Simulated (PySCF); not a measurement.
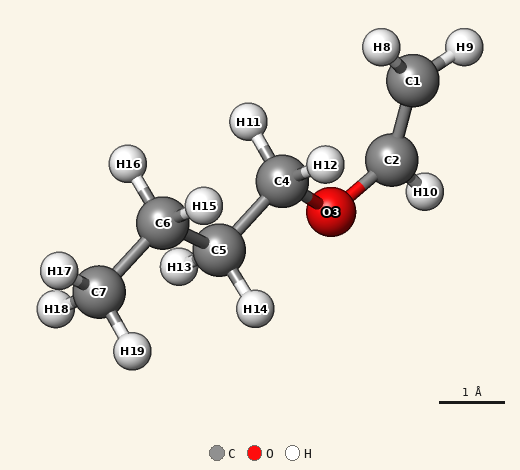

Figure 1. The structure (ball-and-stick view, seen at a tilt; atoms are numbered from 1 in the order of the input). Bond lengths as drawn: C–C 1.34 to 1.52 Å, C–H 1.09 to 1.11 Å and C–O 1.34 to 1.41 Å.

**C6H12O: one change and its effect**

System: C6H12O (butyl vinyl ether), SMILES C=COCCCC.
Method of the first run: GIAO PBE0/def2-TZVP NMR shielding, non-relativistic, gas phase (PySCF 2.14.0).

The geometry comes from this level: PBE0-D3(BJ)/def2-SVP. Text and figures count atoms from 1; the logs count them from 0 in places.

### The input, the first run
```
{"job": {"kind": "nmr", "xc": "PBE0", "basis": "def2-TZVP", "pop": true}, "charge": 0, "multiplicity": 1}
C      4.357973     0.337173    -0.240569
C      3.713824    -0.610847     0.450699
O      2.393785    -0.746862     0.640484
C      1.544486     0.211852     0.056645
C      0.114527    -0.127444     0.409064
C     -0.888629     0.852387    -0.182332
C     -2.329052     0.516778     0.169040
H      3.852427     1.153161    -0.758714
H      5.446189     0.299163    -0.294289
H      4.254769    -1.415830     0.958011
H      1.687938     0.220537    -1.041363
H      1.810388     1.221956     0.424308
H     -0.101540    -1.150951     0.058458
H      0.019250    -0.152162     1.507970
H     -0.651966     1.873521     0.165734
H     -0.772143     0.876932    -1.280408
H     -3.032476     1.238756    -0.272257
H     -2.606042    -0.484899    -0.196553
H     -2.485459     0.522727     1.259578
```

The first line tells a small driver script what to run in PySCF; the rest is the geometry in Å.

Hardware: 1 CPU thread, shared host.

### Output (the first run)
```
coarse grid: 15048 points
cycle   1  E = -310.7390628814  dE =  6.486e-01  |g| = 5.840e-01  |ddm| = 2.948e+00
cycle   2  E = -310.7026780651  dE =  3.638e-02  |g| = 7.435e-01  |ddm| = 1.157e+00
cycle   3  E = -310.8113116331  dE = -1.086e-01  |g| = 1.061e-01  |ddm| = 7.224e-01
cycle   4  E = -310.8129319159  dE = -1.620e-03  |g| = 4.915e-02  |ddm| = 9.022e-02
cycle   5  E = -310.8134232176  dE = -4.913e-04  |g| = 1.444e-02  |ddm| = 4.286e-02
cycle   6  E = -310.8134729180  dE = -4.970e-05  |g| = 3.673e-03  |ddm| = 1.268e-02
cycle   7  E = -310.8134760346  dE = -3.117e-06  |g| = 6.752e-04  |ddm| = 2.760e-03
final grid: 142920 points
cycle   8  E = -310.7999348967  dE = -9.648e-05  |g| = 1.205e-02  |ddm| = 9.977e-02
cycle   9  E = -310.7999079155  dE =  2.698e-05  |g| = 1.704e-02  |ddm| = 1.796e-02
cycle  10  E = -310.7999635440  dE = -5.563e-05  |g| = 2.511e-03  |ddm| = 1.109e-02
cycle  11  E = -310.7999649208  dE = -1.377e-06  |g| = 3.868e-04  |ddm| = 2.466e-03
cycle  12  E = -310.7999649501  dE = -2.929e-08  |g| = 1.955e-04  |ddm| = 4.628e-04
cycle  13  E = -310.7999649590  dE = -8.932e-09  |g| = 3.904e-05  |ddm| = 1.570e-04
cycle  14  E = -310.7999649593  dE = -3.356e-10  |g| = 9.461e-06  |ddm| = 3.573e-05
converged SCF energy = -310.7999649593

GIAO shielding tensors (ppm)
atom      isotropic    diamagn.    paramagn.     s11        s22        s33       span
  0 C      101.670     256.553    -154.883     12.119    118.359    174.530    162.411
  1 C       28.298     250.831    -222.533    -82.837     60.611    107.121    189.958
  2 O      190.111     391.665    -201.555     80.880    216.355    273.096    192.216
  3 C      117.901     247.000    -129.099     96.039    100.618    157.046     61.006
  4 C      151.625     244.974     -93.349    130.887    150.443    173.547     42.660
  5 C      164.229     244.805     -80.576    156.360    163.133    173.193     16.833
  6 C      170.430     242.300     -71.870    159.464    163.704    188.121     28.657
  7 H       27.443      32.363      -4.920     25.249     25.295     31.785      6.535
  8 H       27.493      26.612       0.881     26.040     26.489     29.951      3.911
  9 H       24.676      27.699      -3.023     21.453     25.106     27.469      6.016
 10 H       28.083      33.958      -5.875     24.305     29.616     30.328      6.022
 11 H       28.076      33.592      -5.516     24.297     29.644     30.287      5.991
 12 H       29.855      32.564      -2.709     25.689     30.337     33.539      7.850
 13 H       29.857      32.309      -2.452     25.699     30.334     33.537      7.838
 14 H       30.203      31.817      -1.615     25.169     30.310     35.129      9.960
 15 H       30.201      32.136      -1.935     25.170     30.304     35.130      9.960
 16 H       30.275      28.475       1.800     25.921     27.716     37.189     11.267
 17 H       30.573      29.275       1.298     26.708     28.767     36.244      9.536
 18 H       30.571      29.088       1.484     26.710     28.758     36.246      9.536
```

The input of the second run differs as follows (lines with − go, lines with + come):
```diff
-"basis": "def2-TZVP"
+"basis": "def2-SVP"
```

Predict how the results change.

The total energy of the second run is 212.2 kcal/mol higher, which measures the change of settings and not a stability. The HOMO goes from −6.63 to −6.54 eV. The LUMO goes from 0.92 to 1.18 eV. Of all shieldings, the largest change is that of O3, by +20.6 ppm. The number of SCF iterations is the same. The basis functions go from 289 to 158.

### Output (the second run)
```
coarse grid: 15048 points
cycle   1  E = -310.3439236550  dE =  6.101e-01  |g| = 5.305e-01  |ddm| = 4.198e+00
cycle   2  E = -310.3195500729  dE =  2.437e-02  |g| = 6.519e-01  |ddm| = 1.185e+00
cycle   3  E = -310.4072553212  dE = -8.771e-02  |g| = 8.518e-02  |ddm| = 6.672e-01
cycle   4  E = -310.4083982431  dE = -1.143e-03  |g| = 3.812e-02  |ddm| = 9.428e-02
cycle   5  E = -310.4087058719  dE = -3.076e-04  |g| = 1.266e-02  |ddm| = 4.678e-02
cycle   6  E = -310.4087459754  dE = -4.010e-05  |g| = 3.013e-03  |ddm| = 1.499e-02
cycle   7  E = -310.4087481631  dE = -2.188e-06  |g| = 6.068e-04  |ddm| = 3.082e-03
final grid: 142920 points
cycle   8  E = -310.4618368715  dE = -4.117e-05  |g| = 1.126e-02  |ddm| = 4.299e-02
cycle   9  E = -310.4618117528  dE =  2.512e-05  |g| = 1.602e-02  |ddm| = 2.281e-02
cycle  10  E = -310.4618644623  dE = -5.271e-05  |g| = 2.189e-03  |ddm| = 1.454e-02
cycle  11  E = -310.4618656335  dE = -1.171e-06  |g| = 2.671e-04  |ddm| = 2.560e-03
cycle  12  E = -310.4618656476  dE = -1.410e-08  |g| = 1.368e-04  |ddm| = 3.564e-04
cycle  13  E = -310.4618656521  dE = -4.541e-09  |g| = 2.449e-05  |ddm| = 1.320e-04
cycle  14  E = -310.4618656522  dE = -1.361e-10  |g| = 7.732e-06  |ddm| = 3.174e-05
converged SCF energy = -310.4618656522

GIAO shielding tensors (ppm)
atom      isotropic    diamagn.    paramagn.     s11        s22        s33       span
  0 C      111.225     255.232    -144.007     28.549    122.650    182.477    153.929
  1 C       44.967     244.665    -199.698    -58.382     72.294    120.988    179.371
  2 O      210.704     397.693    -186.989    107.147    228.254    296.710    189.563
  3 C      128.721     250.425    -121.705    107.489    112.225    166.448     58.958
  4 C      161.389     248.498     -87.109    141.117    160.286    182.764     41.647
  5 C      173.475     247.145     -73.670    165.850    172.063    182.511     16.660
  6 C      178.148     243.229     -65.081    168.160    172.647    193.636     25.476
  7 H       27.519      34.371      -6.851     25.014     25.425     32.119      7.105
  8 H       27.624      24.866       2.758     26.185     26.488     30.198      4.013
  9 H       24.979      26.203      -1.224     21.613     25.880     27.445      5.832
 10 H       28.135      35.879      -7.745     24.071     29.680     30.652      6.581
 11 H       28.130      35.017      -6.886     24.065     29.725     30.601      6.537
 12 H       29.833      34.121      -4.288     25.489     30.202     33.808      8.318
 13 H       29.835      33.355      -3.520     25.502     30.200     33.804      8.303
 14 H       30.264      32.191      -1.927     25.130     30.205     35.457     10.327
 15 H       30.262      33.005      -2.743     25.132     30.198     35.457     10.325
 16 H       30.270      27.608       2.662     25.791     27.663     37.355     11.564
 17 H       30.486      30.086       0.400     26.460     28.674     36.322      9.862
 18 H       30.484      29.479       1.005     26.463     28.666     36.323      9.861
```

### The two runs side by side

| quantity | the first run | the second run |
| --- | --- | --- |
| outcome | converged | converged |
| total energy (hartree) | −310.799965 | −310.461866 |
| HOMO (eV) | −6.63 | −6.54 |
| LUMO (eV) | 0.92 | 1.18 |
| dipole moment (D) | 1.06 | 1.04 |
| shielding of C1 (ppm) | 101.7 | 111.2 |
| shielding of C2 (ppm) | 28.3 | 45.0 |
| shielding of O3 (ppm) | 190.1 | 210.7 |
| shielding of C4 (ppm) | 117.9 | 128.7 |
| shielding of C5 (ppm) | 151.6 | 161.4 |
| shielding of C6 (ppm) | 164.2 | 173.5 |
| shielding of C7 (ppm) | 170.4 | 178.1 |
| SCF iterations | 14 | 14 |
| basis functions | 289 | 158 |
| wall time (shared host) | 70 s | 21 s |
